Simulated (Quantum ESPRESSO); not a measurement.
# Voltage at the next charge: Mo2NOF MXene, 1 layer against an electrode

Method. Quantum ESPRESSO 7.5, PBEsol, GBRV ultrasoft; ESM with bc3, a metal electrode 4.37 Å above the top atoms; cell area 6.821 Å²; ions fixed. V is the potential energy of an electron at the electrode over the slab's Fermi level, divided by e, so that it equals the work function at zero charge; positive charge removes electrons.

| charge (e a cell) | V (V) |
| --- | --- |
| 0 | 7.120 |
| 0.0113 | 8.272 |
| 0.0227 | 9.438 |

To predict: What is V at a charge of 0.0453 e, and what capacitance do the rows imply?

By hand: The last two rows give dV/dq = (9.438 − 8.272)/(0.0227 − 0.0113) = 102.3 V/e, so C = 1602/(6.821 × 102.3) = 2.30 µF/cm², an effective gap of 8.854/2.30 = 3.86 Å. At constant C, V = 9.438 + 102.3 × 0.0226 = 11.75 V.

**The withheld run.** V = 11.760 V; the estimate misses by −0.01 V, 0.4 % of the step. Over the three intervals C goes 2.30, 2.30 and 2.29 µF/cm².

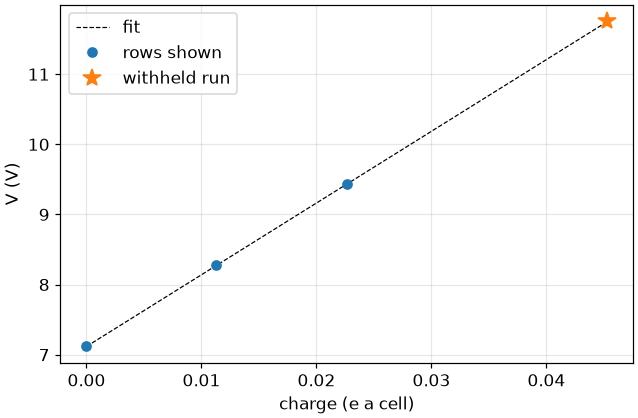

The rows shown, the fit and the withheld run.

Caveats: Vacuum fills the gap; a dielectric or electrolyte would change C. The slab is thin.

Wall times in the study that this comes from, which may hold more runs than are used here (Quantum ESPRESSO's pw.x, SCF, PBEsol, Mo2NOF, 5 atoms, k-mesh 30×30×1, cutoff 40 Ry): 4 runs, 3.1 to 3.5 min each, on 4 MPI ranks of Arm Neoverse V1, shared host.
